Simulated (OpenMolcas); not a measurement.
## Single-point calculation, with input and output: AlNH$_{3}$Cl (part 1 of 2)

The run: single-point calculation of AlNH$_{3}$Cl. Method and program: FNO-MP2/def2-TZVPP, RHF (OpenMolcas 26.06).

The geometry comes from this level: PBE0-D4/def2-TZVP.

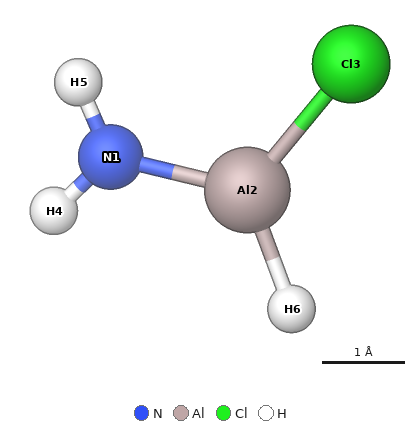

*The structure as given in the input (ball-and-stick view, seen at a tilt; atoms are numbered from 1 in the order of the input). Sticks mark near contacts.*

Bond lengths as drawn: Al–Cl 2.10 Å, Al–H 1.57 Å, Al–N 1.76 Å and H–N 1.01 Å.

### Input
```
&GATEWAY
  Coord
  6
  angstrom
  N       -0.631100       0.250900      -0.718800
  Al       0.477600      -0.073800       0.603600
  Cl       1.413500      -1.951500       0.645600
  H       -1.134300       1.115000      -0.838800
  H       -0.852600      -0.395100      -1.458900
  H        0.769000       0.990400       1.721000
  Basis = def2-TZVPP
  Group = NoSym

&SEWARD
  Medium

&SCF
  Iterations = 79
  NoDIIS
  PrOrbitals = 0

&MBPT2
  FNOMP2 = 0.4
  DoMP2
  Frozen = 12
```

Hardware: 1 thread of Arm Neoverse V2, 24 GiB of memory available, shared host.

Command:
```bash
export MOLCAS_MEM=1860
pymolcas job.input > job.log
```

### The program's output
```
--- Start Module: gateway ---

                                              &GATEWAY

                       available to each process: 1.9 GB of memory, 1 thread

++    Symmetry information:
      ---------------------

                    Character Table for C1

                             E
                    a        1  x, y, xy, Rz, z, xz, Ry, yz, Rx, I
--

++    Basis set information:
      ----------------------

      Basis set label: N.DEF2-TZVPP.........

      Electronic valence basis set:
      ------------------
      Associated Effective Charge   7.000000 au
      Associated Actual Charge      7.000000 au
      Nuclear Model: Point charge

      Shell  nPrim  nBasis  Cartesian Spherical Contaminant
         s      11       5        X
         p       6       3        X
         d       2       2                 X
         f       1       1                 X

      Basis set label: AL.DEF2-TZVPP.........

      Electronic valence basis set:
      ------------------
      Associated Effective Charge  13.000000 au
      Associated Actual Charge     13.000000 au
      Nuclear Model: Point charge

      Shell  nPrim  nBasis  Cartesian Spherical Contaminant
         s      14       5        X
         p       9       5        X
         d       3       3                 X
         f       1       1                 X

      Basis set label: CL.DEF2-TZVPP.........

      Electronic valence basis set:
      ------------------
      Associated Effective Charge  17.000000 au
      Associated Actual Charge     17.000000 au
      Nuclear Model: Point charge

      Shell  nPrim  nBasis  Cartesian Spherical Contaminant
         s      14       5        X
         p       9       5        X
         d       3       3                 X
         f       1       1                 X

      Basis set label: H.DEF2-TZVPP.........

      Electronic valence basis set:
      ------------------
      Associated Effective Charge   1.000000 au
      Associated Actual Charge      1.000000 au
      Nuclear Model: Point charge

      Shell  nPrim  nBasis  Cartesian Spherical Contaminant
         s       5       3        X
         p       2       2        X
         d       1       1                 X
--

++    Molecular structure info:
      -------------------------

                    ************************************************
                    **** Cartesian Coordinates / bohr, angstrom ****
                    ************************************************

     Center  Label                x              y              z                     x              y              z
        1      N1              -1.192606       0.474132      -1.358335             -0.631100       0.250900      -0.718800
        2      AL2              0.902533      -0.139462       1.140639              0.477600      -0.073800       0.603600
        3      CL3              2.671128      -3.687801       1.220007              1.413500      -1.951500       0.645600
        4      H4              -2.143516       2.107045      -1.585102             -1.134300       1.115000      -0.838800
        5      H5              -1.611180      -0.746631      -2.756921             -0.852600      -0.395100      -1.458900
        6      H6               1.453199       1.871585       3.252219              0.769000       0.990400       1.721000

                    ***************************************
                    *    InterNuclear Distances / bohr    *
                    ***************************************

               1 N1            2 AL2           3 CL3           4 H4            5 H5            6 H6
    1 N1       0.000000
    2 AL2      3.318279        0.000000
    3 CL3      6.236824        3.965468        0.000000
    4 H4       1.903170        4.664212        8.039258        0.000000
    5 H5       1.903027        4.677434        6.542523        3.130496        0.000000
    6 H6       5.496396        2.967543        6.043178        6.032535        7.235692        0.000000

                    *******************************************
                    *    InterNuclear Distances / angstrom    *
                    *******************************************

               1 N1            2 AL2           3 CL3           4 H4            5 H5            6 H6
    1 N1       0.000000
    2 AL2      1.755958        0.000000
    3 CL3      3.300385        2.098435        0.000000
    4 H4       1.007114        2.468195        4.254192        0.000000
    5 H5       1.007038        2.475191        3.462154        1.656587        0.000000
    6 H6       2.908567        1.570356        3.197912        3.192280        3.828963        0.000000

                    **************************************
                    *    Valence Bond Angles / degree    *
                    **************************************
                          Atom centers                 Phi
                      4 H4       1 N1       5 H5       110.67
--

            Nuclear Potential Energy            128.96191278 au

--- Stop Module: gateway /rc=_RC_ALL_IS_WELL_ ---

--- Start Module: seward ---

                                              &SEWARD

                       available to each process: 1.9 GB of memory, 1 thread

               SEWARD will generate:
                  Multipole Moment integrals up to order  2
                  Kinetic Energy integrals
                  Nuclear Attraction integrals (point charge)
                  One-Electron Hamiltonian integrals
                  Velocity integrals
                  Orbital angular momentum around (  1.2502  -1.5552   0.6751 )
                  Velocity quadrupole around (  1.2502  -1.5552   0.6751 )
                  Cholesky decomposed two-electron repulsion integrals
                   - CD Threshold:   1.00E-06

                   Integrals are discarded if absolute value <: 1.00E-40
                   Integral cutoff threshold is set to       <: 1.00E-40

            Nuclear Potential Energy            128.96191278 au

      Basis set specifications :
      Symmetry species         a
      Basis functions          157

--- Stop Module: seward /rc=_RC_ALL_IS_WELL_ ---
--- Module seward spent 10 seconds ---

--- Start Module: scf ---

                                                &SCF

                       available to each process: 1.9 GB of memory, 1 thread

++    Input section:
      --------------

      Header of the integral files:

      Cartesian coordinates in angstrom:
      -----------------------------------------------------
      No.  Label        X            Y            Z
      -----------------------------------------------------
       1   N1        -0.63110000   0.25090000  -0.71880000
       2   AL2        0.47760000  -0.07380000   0.60360000
       3   CL3        1.41350000  -1.95150000   0.64560000
       4   H4        -1.13430000   1.11500000  -0.83880000
       5   H5        -0.85260000  -0.39510000  -1.45890000
       6   H6         0.76900000   0.99040000   1.72100000
      -----------------------------------------------------
      Nuclear repulsion energy =  128.96191278
--

++    Orbital specifications:
      -----------------------

      Symmetry species               1
                                     a
      Frozen orbitals                0
      Occupied orbitals             20
      Secondary orbitals           137
      Deleted orbitals               0
      Total number of orbitals     157
      Number of basis functions    157
--

      Molecular charge                           0.000

++    Optimization specifications:
      ----------------------------

      SCF Algorithm: LK-Cholesky
      LK screening threshold:                     4.50E-02
      Local-Exchange (LK) algorithm.
       - the density matrix is decomposed
      The actual AO density is used
      Number of density matrices in core                 5
      Maximum number of NDDO SCF iterations             79
      Maximum number of HF SCF iterations               79
      Threshold for SCF energy change             1.00E-09
      Threshold for density matrix                1.00E-04
      Threshold for Fock matrix                   1.50E-04
      Threshold for linear dependence             1.00E-09
      All orbitals punched on: SCFORB
--

      Input vectors read from INPORB
      Orbital file label: *Guess orbitals

++ Convergence information
                                   SCF        iterations: Energy and convergence statistics

Iter     Tot. SCF        One-elec.       Two-elec.     Energy      Max Dij or  Max Fij      DNorm      TNorm      AccCon     Time
         Energy          Energy          Energy        Change      Delta Norm                                                in Sec.
   1  -757.448790760 -1305.067316675   418.656613130   0.00E+00    1.96E-01*   1.50E-01*    6.98E+00   2.34E+02   None         1.
   2  -757.739110188 -1305.198498985   418.497476012  -2.90E-01*   9.36E-02*   4.78E-02*    7.00E+00   2.34E+02   EDIIS        1.
   3  -757.766396982 -1306.483148318   419.754838551  -2.73E-02*   6.41E-02*   2.11E-02*    7.02E+00   2.34E+02   EDIIS        1.
   4  -757.772402618 -1305.710027626   418.975712224  -6.01E-03*   2.00E-02*   1.32E-02*    7.01E+00   2.34E+02   EDIIS        1.
   5  -757.774489128 -1306.195149357   419.458747444  -2.09E-03*   1.80E-02*   8.42E-03*    7.01E+00   2.34E+02   EDIIS        1.
   6  -757.775092196 -1305.930939257   419.193934275  -6.03E-04*   5.73E-03*   3.90E-03*    7.01E+00   2.34E+02   EDIIS        1.
   7  -757.775256305 -1306.069156581   419.331987492  -1.64E-04*   5.08E-03*   2.38E-03*    7.01E+00   2.34E+02   EDIIS        1.
   8  -757.775301479 -1305.997533398   419.260319135  -4.52E-05*   1.61E-03*   1.09E-03*    7.01E+00   2.34E+02   EDIIS        1.
   9  -757.775313069 -1306.034089123   419.296863270  -1.16E-05*   1.39E-03*   6.39E-04*    7.01E+00   2.34E+02   EDIIS        1.
  10  -757.775316419 -1306.015164329   419.277935125  -3.35E-06*   4.53E-04*   2.93E-04*    7.01E+00   2.34E+02   EDIIS        1.
  11  -757.775317183 -1306.024829031   419.287599063  -7.64E-07*   3.65E-04*   1.71E-04*    7.01E+00   2.34E+02   EDIIS        1.
  12  -757.775317457 -1306.019794545   419.282564303  -2.74E-07*   1.31E-04*   7.74E-05     7.01E+00   2.34E+02   EDIIS        1.
  13  -757.775317500 -1306.022312010   419.285081725  -4.29E-08*   9.25E-05    4.54E-05     7.01E+00   2.34E+02   EDIIS        1.
  14  -757.775317524 -1306.020966365   419.283736057  -2.38E-08*   2.86E-05    1.81E-05     7.01E+00   2.34E+02   EDIIS        1.
  15  -757.775317526 -1306.021543625   419.284313315  -2.31E-09*   2.38E-05    1.08E-05     7.01E+00   2.34E+02   EDIIS        1.
  16  -757.775317527 -1306.021234065   419.284003752  -1.34E-09*   6.55E-06    4.24E-06     7.01E+00   2.34E+02   EDIIS        1.
  17  -757.775317527 -1306.021366495   419.284136183  -1.74E-10    8.12E-06    3.10E-06     7.01E+00   2.34E+02   EDIIS        1.

       Convergence after  17 Iterations
--
```

The OpenMolcas run behind this (6 atoms in its input) took 23 s of wall time on one thread of Arm Neoverse V2. The machine was shared with other jobs, which can slow a run.
